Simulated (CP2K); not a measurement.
# GFN1-xTB run of CH5FOSn (SMILES FC[O][SnH3])

Aim: the energy change on altering one bond length of CH5FOSn at GFN1-xTB, from 2 runs. 

The calculation is run with CP2K 2026.2.

5 further runs of the same task are left out: 5 set aside as unsound or not needed.

## Step 1: The system as given

CH5FOSn has 9 atoms, charge 0, and is taken as a singlet. As SMILES, `FC[O][SnH3]`. Geometry: relaxed at PBE0-D4/def2-TZVP. This is one conformer, not always the lowest.

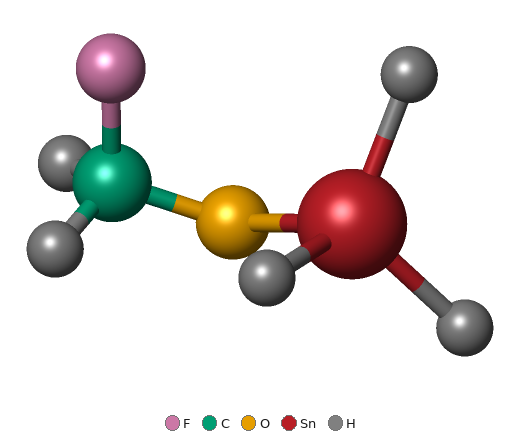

Viewed from a chosen angle; fluorine pink, carbon teal, oxygen amber, tin red, hydrogen grey.

## Step 2: A single-point energy at GFN1-xTB

Contents of molecule.pdb:

```
HETATM    1 F    MOL A   1      -0.597   1.754   0.032  1.00  0.00           F
HETATM    2 C    MOL A   1      -1.292   0.566   0.278  1.00  0.00           C
HETATM    3 O    MOL A   1      -0.736  -0.463  -0.405  1.00  0.00           O
HETATM    4 Sn   MOL A   1       1.239  -0.702  -0.320  1.00  0.00          SN
HETATM    5 H    MOL A   1      -1.259   0.434   1.369  1.00  0.00           H
HETATM    6 H    MOL A   1      -2.319   0.725  -0.066  1.00  0.00           H
HETATM    7 H    MOL A   1       1.690  -0.390   1.295  1.00  0.00           H
HETATM    8 H    MOL A   1       1.408  -2.333  -0.765  1.00  0.00           H
HETATM    9 H    MOL A   1       1.954   0.363  -1.434  1.00  0.00           H
END
```

Contents of job.inp:

```
&GLOBAL
    PROJECT job
    RUN_TYPE ENERGY
    PRINT_LEVEL MEDIUM
&END GLOBAL

&FORCE_EVAL
    METHOD QUICKSTEP
    &DFT
        &QS
            METHOD XTB
            EPS_DEFAULT 1.0E-10
            &XTB
                GFN_TYPE TBLITE
                &TBLITE
                    METHOD GFN1
                &END TBLITE
                CHECK_ATOMIC_CHARGES F
            &END XTB
        &END QS
        &POISSON
            PERIODIC NONE
            POISSON_SOLVER ANALYTIC
        &END POISSON
        &SCF
            SCF_GUESS ATOMIC
            EPS_SCF 1.0E-07
            MAX_SCF 150
            ADDED_MOS 8
            &DIAGONALIZATION
                ALGORITHM STANDARD
            &END DIAGONALIZATION
            &MIXING
                METHOD DIRECT_P_MIXING
                ALPHA 0.4
            &END MIXING
        &END SCF
        &PRINT
            &MOMENTS
                PERIODIC F
                REFERENCE COM
                MAX_MOMENT 1
            &END MOMENTS
            &MO ON
                ENERGIES T
                OCCUPATION_NUMBERS T
                NDIGITS 6
                &EACH
                    QS_SCF 0
                &END EACH
                ADD_LAST NUMERIC
            &END MO
            &HIRSHFELD OFF
            &END HIRSHFELD
        &END PRINT
    &END DFT
    &SUBSYS
        &CELL
            ABC 12.3 12.1 10.8
            PERIODIC NONE
        &END CELL
        &TOPOLOGY
            COORD_FILE_NAME molecule.pdb
            COORD_FILE_FORMAT PDB
            CONN_FILE_FORMAT OFF
            &CENTER_COORDINATES
            &END CENTER_COORDINATES
        &END TOPOLOGY
    &END SUBSYS
&END FORCE_EVAL
```

The run is started by

```
$ OMP_NUM_THREADS=1 cp2k.psmp -i job.inp -o job.out
```

Output:

```text
CP2K| version string:                                       CP2K version 2026.2
[...]
 GLOBAL| Method name                                                        CP2K
[...]
 GLOBAL| Run type                                                         ENERGY
[...]
                             - Atoms:                                          9
[...]
                             - Spherical basis functions:                     31
[...]
 Number of electrons:                                                         26
[...]
  *** SCF run converged in    12 steps ***
[...]
  Fermi energy:                                                -0.22460983778895
[...]
 TB_DIPOLE| Moment [Debye]          1.98573985      -1.44921831       0.91047149
 TB_DIPOLE| Derivative [a.u.]       0.00000000       0.00000000       0.00000000
[...]
 ENERGY| Total FORCE_EVAL ( QS ) energy [hartree]            -17.136984848766350
[...]
```

Wall time 0.22 s (1 thread of Arm Neoverse V2, shared host).

## Step 3: The distorted shape at the same level

Contents of molecule.pdb:

```
HETATM    1 F    MOL A   1      -1.454   0.477   1.369  1.00  0.00           F
HETATM    2 C    MOL A   1      -2.149  -0.711   1.615  1.00  0.00           C
HETATM    3 O    MOL A   1      -1.593  -1.741   0.933  1.00  0.00           O
HETATM    4 Sn   MOL A   1       0.382  -1.979   1.018  1.00  0.00          SN
HETATM    5 H    MOL A   1      -2.116  -0.844   2.707  1.00  0.00           H
HETATM    6 H    MOL A   1      -3.176  -0.553   1.272  1.00  0.00           H
HETATM    7 H    MOL A   1       0.833  -1.668   2.632  1.00  0.00           H
HETATM    8 H    MOL A   1       0.551  -3.611   0.572  1.00  0.00           H
HETATM    9 H    MOL A   1       1.954   0.363  -1.434  1.00  0.00           H
END
```

Contents of molecule.inp:

```
&GLOBAL
   PROJECT_NAME molecule
   RUN_TYPE ENERGY
   PRINT_LEVEL MEDIUM
&END GLOBAL
&FORCE_EVAL
   METHOD QS
   &DFT
      CHARGE 0
      MULTIPLICITY 1
      &QS
         METHOD XTB
         EPS_DEFAULT 1.0E-10
         &XTB
            GFN_TYPE TBLITE
            &TBLITE
               METHOD GFN1
            &END TBLITE
            CHECK_ATOMIC_CHARGES F
         &END XTB
      &END QS
      &POISSON
         PERIODIC NONE
         POISSON_SOLVER ANALYTIC
      &END POISSON
      &SCF
         SCF_GUESS ATOMIC
         EPS_SCF 1.0E-07
         MAX_SCF 150
         ADDED_MOS 8
         &DIAGONALIZATION
            ALGORITHM STANDARD
         &END DIAGONALIZATION
         &MIXING
            METHOD DIRECT_P_MIXING
            ALPHA 0.4
         &END MIXING
      &END SCF
      &PRINT
         &MOMENTS
            PERIODIC F
            REFERENCE COM
            MAX_MOMENT 1
         &END MOMENTS
         &MO ON
            ENERGIES T
            OCCUPATION_NUMBERS T
            NDIGITS 6
            &EACH
               QS_SCF 0
            &END EACH
            ADD_LAST NUMERIC
         &END MO
         &HIRSHFELD OFF
         &END HIRSHFELD
      &END PRINT
   &END DFT
   &SUBSYS
      &CELL
         ABC [angstrom] 13.1 12.1 12.1
         PERIODIC NONE
      &END CELL
      &TOPOLOGY
         COORD_FILE_NAME molecule.pdb
         COORD_FILE_FORMAT PDB
         CONN_FILE_FORMAT OFF
         &CENTER_COORDINATES
         &END CENTER_COORDINATES
      &END TOPOLOGY
   &END SUBSYS
&END FORCE_EVAL
```

The run is started by

```
$ OMP_NUM_THREADS=1 cp2k.psmp -i molecule.inp > molecule.out 2>&1
```

Output:

```text
CP2K| version string:                                       CP2K version 2026.2
[...]
 GLOBAL| Method name                                                        CP2K
[...]
 GLOBAL| Run type                                                         ENERGY
[...]
                             - Atoms:                                          9
[...]
                             - Spherical basis functions:                     31
[...]
 Number of electrons:                                                         26
[...]
  *** SCF run converged in    22 steps ***
[...]
  Fermi energy:                                                -0.38514765302671
[...]
 TB_DIPOLE| Moment [Debye]          1.34322274      -2.11883844       1.70893811
 TB_DIPOLE| Derivative [a.u.]       0.00000000       0.00000000       0.00000000
[...]
 ENERGY| Total FORCE_EVAL ( QS ) energy [hartree]            -16.978311783364425
[...]
```

It took 0.24 s on 1 thread of Arm Neoverse V2, shared host.

## Step 4: Results

At GFN1-xTB:

| quantity | value |
| --- | --- |
| first shape: total energy | -17.13698 Eh |
| first shape: dipole moment (from atomic charges alone) | 2.62 D |
| first shape: HOMO energy | -12.19 eV |
| first shape: LUMO energy | -5.22 eV |
| first shape: HOMO–LUMO gap | 6.98 eV |
| first shape: dispersion energy | -5.92 kJ/mol |
| distorted shape: total energy | -16.97831 Eh |
| distorted shape: dipole moment (from atomic charges alone) | 3.04 D |
| distorted shape: HOMO energy | -10.74 eV |
| distorted shape: LUMO energy | -10.23 eV |
| distorted shape: HOMO–LUMO gap | 0.51 eV |
| distorted shape: dispersion energy | -5.94 kJ/mol |
| energy change with the Sn4–H9 bond stretched from 1.699 to 3.737 Å | 4.318 eV |

One bond (distorted shape) is far stretched, which a spin-restricted single reference describes badly. With the Sn4–H9 bond stretched from 1.699 to 3.737 Å the energy rises by 4.32 eV (100 kcal/mol). The first shape isn't relaxed at this level, so the change isn't measured from a minimum. A restricted reference can't describe the breaking bond well at this length. The dipole (first shape) comes from point charges on the atoms alone, without atomic dipoles, so it is partial. The dipole (distorted shape) comes from point charges on the atoms alone, without atomic dipoles, so it is partial.
